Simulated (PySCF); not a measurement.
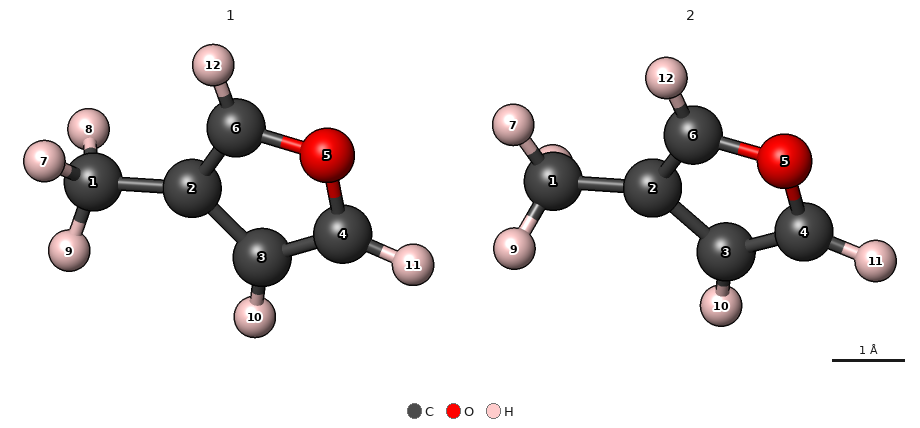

Two geometries of C5H6O, drawn at one scale. One is the start of a relaxation, the other its converged end. Style: ball-and-stick. Shown from a free direction.

All numbers below come from PBE0-D3(BJ)/def2-SVP geometry optimisation, gas phase in PySCF 2.14.0, density-fitted response routines. 

**Which one is relaxed?**

Structure 2 is the relaxed one. The start comes from MMFF94s. The largest move after the best rigid fit is that of H7, 0.60 Å. Largest moves by element: H 0.60 Å, C 0.16 Å, O 0.12 Å. Some distances before and after: C2–C6 1.380 → 1.365 Å, C2–C3 1.423 → 1.437 Å, C3–C4 1.375 → 1.362 Å, C4–O5 1.357 → 1.346 Å. Groups turn about C1–C2 by about 40°. The energy falls by 0.057 eV in 13 geometry steps. The largest force component goes from 0.95 to 0.0047 eV/Å. The run took roughly 60 core-seconds on a shared host.
